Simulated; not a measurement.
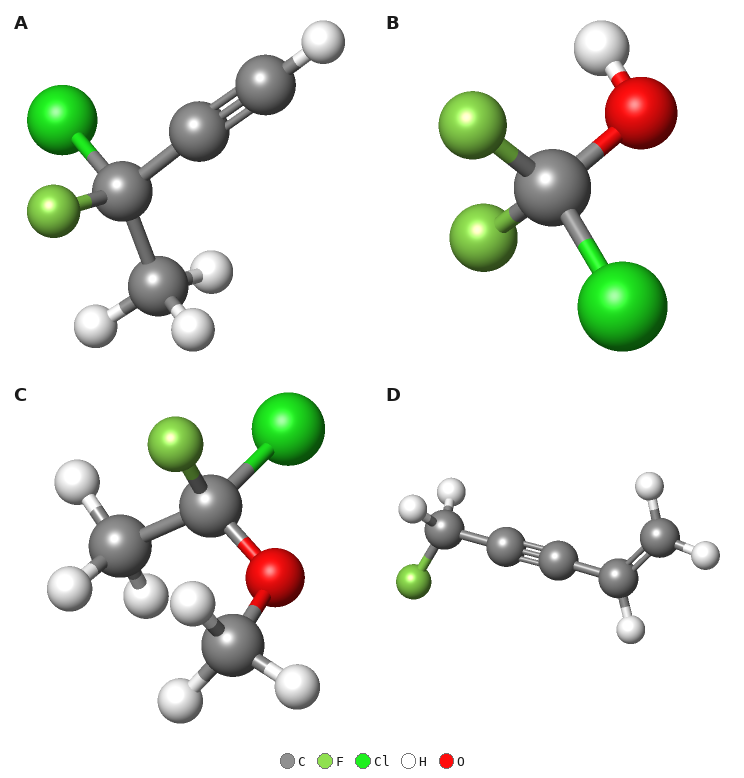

Figure made from data computed with an electronic-structure code.

Which panel belongs to which SMILES?
(1) C=CC#CCF
(2) C#C[C@@](C)(F)Cl
(3) OC(F)(F)Cl
(4) CO[C@@](C)(F)Cl

Answer. A is (2), B is (3), C is (4), D is (1).

Timing: 4 timed runs behind this (inputs of 6 to 12 atoms) took 7.5 to 44 s of wall time each, on 2 to 4 threads of Arm Neoverse V1 or Intel Xeon at 2.5 GHz. The hosts were shared, and the program was a development build.
